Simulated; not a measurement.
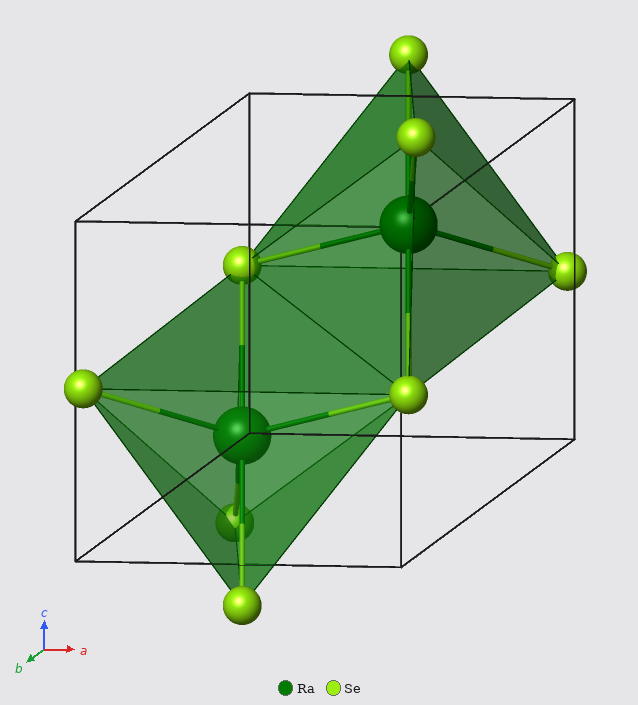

A polyhedral rendering, viewed from a general direction. Atoms at the boundary of the conventional unit cell (the box) are drawn once for each face, edge or corner they touch. Some neighbours outside the box are added.

RaSe, space group P6_3/mmc (No. 194), a = 5.76 Å, b = 5.76 Å, c = 6.80 Å, α = 90.00°, β = 90.00°, γ = 120.00°.

The numbers come from an electronic-structure code, DFT PBE, scalar-relativistic, plane waves, PAW, using a 600 eV plane-wave basis, a 6×6×4 mesh of k-points, Gaussian smearing of 0.05 eV, no spin polarisation.

How large a gap does the method give, if there is one?

Answer. A semiconductor at this level, with a gap of 2.06 eV on the k-mesh (the true edges may lie between mesh points, so the gap can be somewhat smaller).

Provenance: a structure type filled with these elements by a generator (whether the compound takes this form wasn't checked). The cell was then strained or its atoms displaced on purpose. It was relaxed at fixed volume with DFT PBE, scalar-relativistic, plane waves, PAW.

Time and hardware: the PBE fixed-volume relaxation behind this (4 atoms in its input) took 37 s of wall time on 2 threads (processor not recorded). The program was a development build.
